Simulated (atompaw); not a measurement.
# Pseudopotential generation for Cl: PAW (atompaw), PBE

Task: generate the file, and judge it by its logarithmic derivatives, its ghosts and its cutoff.

Method: atompaw 4.2.0.5, PBE, scalar-relativistic.

### Step 1. Settings

Typed settings, in words:

```json
{
 "element": "chlorine (Cl, Z = 17)",
 "type": "PAW",
 "frozen core": "[Ne]",
 "valence charge": "7",
 "reference configuration": "3s2 3p5",
 "partial waves": "3s (bound): rc 1.40 bohr; 3s channel at -0.85 Ry: rc 1.46 bohr; 3p (bound): rc 1.46 bohr; 3p channel at 2.95 Ry: rc 1.46 bohr; 3d channel at 0.5 Ry: rc 1.34 bohr",
 "local potential": "bessel scheme, radius 1.12 bohr",
 "core correction": "smooth core density matched at 1.28 bohr",
 "augmentation charge": "besselshape compensation charge, radius 1.40 bohr; PAW radius 1.46 bohr; waves and projectors: custom rrkj gramschmidtortho"
}
```

### Step 2. The generation run

Cl.input

```
Cl 17
GGA-PBE scalarrelativistic loggrid 1500 logderivrange -4 5 226
3 3 0 0 0 0
3 1 5
0 0 0
c
c
v
c
v
2
1.46 1.40 1.12 1.28
y
-0.85
n
y
2.95
n
y
0.5
n
custom rrkj gramschmidtortho besselshape
bessel
1.40
1.46
1.46
1.46
1.34
PWSCFOUT
UPFDX 0.0125d0 UPFXMIN -7.d0 UPFZMESH 17.d0
END
```

Launch:

```bash
$ atompaw < Cl.input > Cl.log
```

What the program wrote to the file Cl (summary file):

```text
 Completed calculations for Cl (AE)

 Exchange-correlation type: GGA, Perdew-Burke-Ernzerhof

 Radial integration grid is logarithmic 
 r0 =   4.7245608E-04 h =   8.0317534E-03   n =      1500 rmax =   8.0000000E+01

 Scalar relativistic calculation

 AEatom converged in  30 iterations
   nz     =  17.00
   delta  =       4.600840740859E-17

 All Electron Orbital energies:         
  n  l      occupancy      energy
  1  0      2.0000000E+00 -2.0221738E+02
  2  0      2.0000000E+00 -1.8572892E+01
  3  0      2.0000000E+00 -1.5208346E+00
  2  1      6.0000000E+00 -1.4084503E+01
  3  1      5.0000000E+00 -6.3173377E-01

 Total energy
   Total                    :     -922.86664882936452

 ---
 Completed calculations for Cl (SC)

 Exchange-correlation type: GGA, Perdew-Burke-Ernzerhof

 Radial integration grid is logarithmic 
 r0 =   4.7245608E-04 h =   8.0317534E-03   n =      1500 rmax =   8.0000000E+01

 Scalar relativistic calculation

 SCatom converged in   1 iterations
   nz     =  17.00
   delta  =       3.841433747573E-17

 Valence Electron Orbital energies:         
  n  l      occupancy      energy
   3  0      2.0000000E+00 -1.5208346E+00
   3  1      5.0000000E+00 -6.3173377E-01

 Total energy
   Total                    :     -922.86664883139144
   Valence                  :      -79.19778849909132

 PAW parameters: 
       lmax =            2
         rc =    1.4650610739597827     
        irc =         1002
   rc_shape =    1.4073731453271225     
    rc_vloc =    1.1238397757047132     
    rc_core =    1.2883272264182613     
   Vloc: truncated form - Vps(r)=A.sin(qr)/r for r<rc
   Projector type: RRKJ pseudization + Gram-Schmidt ortho.
   Bessel compensation charge shape zeroed at   1.4074E+00

 Number of basis functions     5
 No.   n  nodes  l      Energy         Cp coeff         Occ
  1    3    2    0   -0.1520835E+01  0.1000000E+01  0.2000000E+01
  2  999    3    0   -0.8500000E+00 -0.1424026E-02  0.0000000E+00
  3    3    1    1   -0.6317338E+00  0.1000000E+01  0.5000000E+01
  4  999    2    1    0.2950000E+01  0.6124224E-01  0.0000000E+00
  5  999    0    2    0.5000000E+00  0.1000000E+01  0.0000000E+00

 Eigenvalues of overlap operator (in the basis of projectors):
    1        2.26385880E-01
    2        2.47156736E-01
    3        1.03606948E+00
    4        2.72248988E+00
    5        8.85869294E+00

 Orbital leakage outside PAW augmentation regions
   orb  is_core?  %out_of_sphere
   1 0    T          -0.00
   2 0    T           0.03
   3 0    F          49.39
   2 1    T           0.05
   3 1    F          63.90

 Summary of PAW energies
   Total valence energy     :    -79.20925732721261
   Smooth energy            :     36.21378137355555
   One center               :   -115.42303870076816
   Smooth kinetic           :     11.84839721543869
   Vloc energy              :      2.21837718648752
   Smooth exch-corr         :     -6.70373923878347
   One-center xc            :    -49.44005801676975

  Detected negative values for pseudo core + nhat
    which may cause trouble 
  Please try reducing rc_core and or adjusting compensation charge shape
```

Wall time 0.57 s (1 thread of AMD EPYC 9R45, shared host).

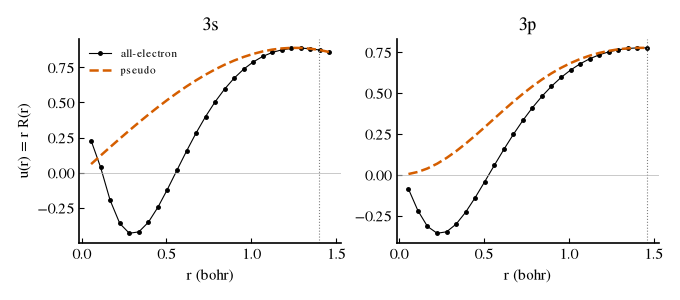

Bound waves of the atom and their pseudo partners (3s, 3p), with the matching radii dotted. The curves join 26 sampled radii.

### Step 3. Logarithmic derivatives

Taken from the files of the generation run. The phase is arctan(r·u′/u) with u = r·R, unwrapped, with energies in Ry. A pole is an energy at which the radial function vanishes at the test radius. The pseudo phase is shifted by a multiple of π to meet the all-electron one at the reference energy. Levels narrower than the energy grid can be missing from the poles. The last column is the largest difference on the grid between −1 and +1 Ry.

| channel | radius (bohr) | reference (Ry) | poles AE | poles PS | window around the reference with phases within 0.05 rad (Ry) | largest difference near zero (rad) |
| --- | --- | --- | --- | --- | --- | --- |
| s | 1.47 | -1.52 | 3.74 | 3.46 | below 4.8 | 0.000 |
| p | 1.47 | -0.63 | 4.96 | 4.96 | the whole range | 0.000 |
| d | 1.47 | 0.50 | none | none | the whole range | 0.001 |

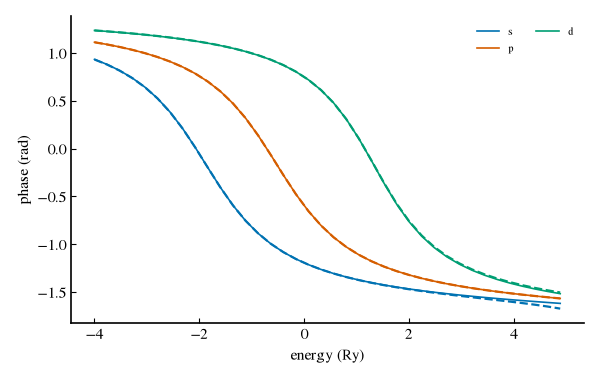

All-electron (solid) and pseudo (dashed) phases against energy.

### Step 4. Cutoff and ghost test in a Bessel basis

This step uses the generator's waves and projectors in a separate script. Basis: spherical Bessel functions vanishing at 20 bohr, q² up to the cutoff; potential fixed at the reference.

All-electron valence levels (Ry): 3s -1.5208, 3p -0.6317. The lowest levels of each channel (Ry) by cutoff; the last column sums, over occupied levels, occupation times the distance from the level at 400 Ry. A positive value at high cutoff is not a bound level.

```csv
cutoff (Ry),s #1,p #1,d #1,f #1,Σ f·Δε (mRy)
8,-1.5165,-0.5353,0.0745,0.1188,491.2
12,-1.5175,-0.6005,0.0745,0.1188,163.3
18,-1.5203,-0.6251,0.0744,0.1188,34.6
25,-1.5206,-0.6304,0.0743,0.1188,7.5
30,-1.5206,-0.6313,0.0743,0.1188,3.1
40,-1.5208,-0.6317,0.0743,0.1188,0.6
50,-1.5209,-0.6318,0.0743,0.1188,0.4
400,-1.5209,-0.6318,0.0743,0.1188,0.0
```

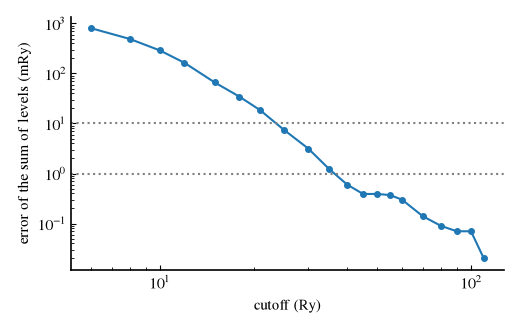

Occupation-weighted error of the valence levels against the cutoff; the dotted lines mark 10 and 1 mRy.

The sum stays within 10 mRy from 25 Ry and within 1 mRy from 40 Ry. The sum leaves out empty levels, which can need more. Ghost test: no level below the all-electron spectrum of its channel (s, p, d, f tested).

### Step 5. Outcome

```
                                                quantity             value
               cutoffs for 10 and 1 mRy, occupied levels   25 Ry and 40 Ry
                                            bound ghosts        none found
largest phase difference near zero energy, channels read         0.001 rad
         lowest eigenvalue of the overlap (Bessel basis)         0.159 (s)
        share of valence orbitals outside the PAW sphere  3s 49 %, 3p 64 %
                                                UPF file       not written
```

In words: By its cutoff, 25 Ry for the looser tolerance, it is soft on the atom. The slowest occupied level is 3p: taken alone it needs 30 Ry to come within 1 mRy, against 18 Ry for 3s. The Bessel-basis test finds no level below the valence levels. Near zero energy the phases of the channels with partial waves agree within 0.001 rad. The pseudo core plus compensation charge is negative at some radii, so no UPF file was written. These are tests on the free atom; a crystal test is still owed.
